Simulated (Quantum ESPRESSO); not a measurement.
# Bands of CdBr₂ along high-symmetry lines

A single layer of CdBr₂ with a hexagonal cell, 3.1 Å from its lowest to its highest nuclei; a = 4.066 Å in the plane. The bands below were taken from a PBE calculation with spin–orbit coupling by Quantum ESPRESSO (a plane-wave cutoff of 1279 eV). Dots are the computed points. Zero is the top of the valence band.

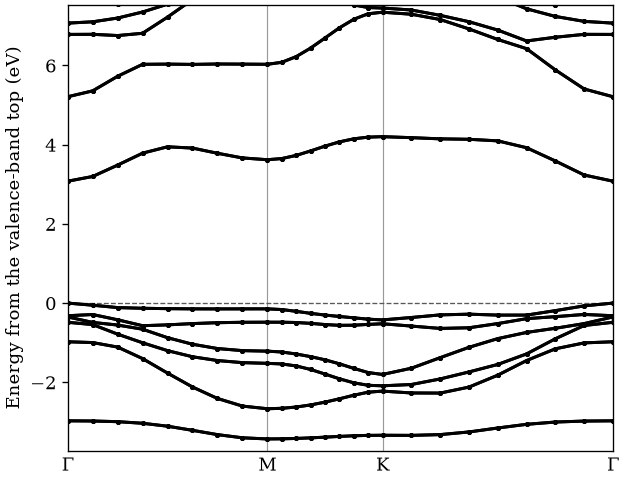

Both band edges lie at Γ on this path. The gap is 3.08 eV and direct on this path, to within 0.01 eV. The uppermost set of filled bands, five in number, spans 2.7 eV on these lines. A gap of 0.3 eV parts them from the next set. Gaps from PBE tend to fall short of measured ones, often by a third or more.

| point | highest filled (eV) | lowest empty (eV) | difference (eV) |
| --- | --- | --- | --- |
| Γ | 0.00 | 3.08 | 3.08 |
| M | −0.15 | 3.62 | 3.77 |
| K | −0.42 | 4.20 | 4.63 |

Measured cost of this study's runs, whether or not they are used above (Quantum ESPRESSO's pw.x, PBE, spin-orbit, CdBr2, 3 atoms, cutoff 94 Ry), all on 8 MPI ranks of Arm Neoverse V2, shared host:

| run | k-mesh | wall time |
| --- | --- | --- |
| SCF | 9×9×1 | 1.7 min |
| bands at fixed density | – | 64 s |

Each time is that of one step. Some steps read the files of earlier runs, which need not all be listed here.

[This study's Quantum ESPRESSO runs used version 7.5.]
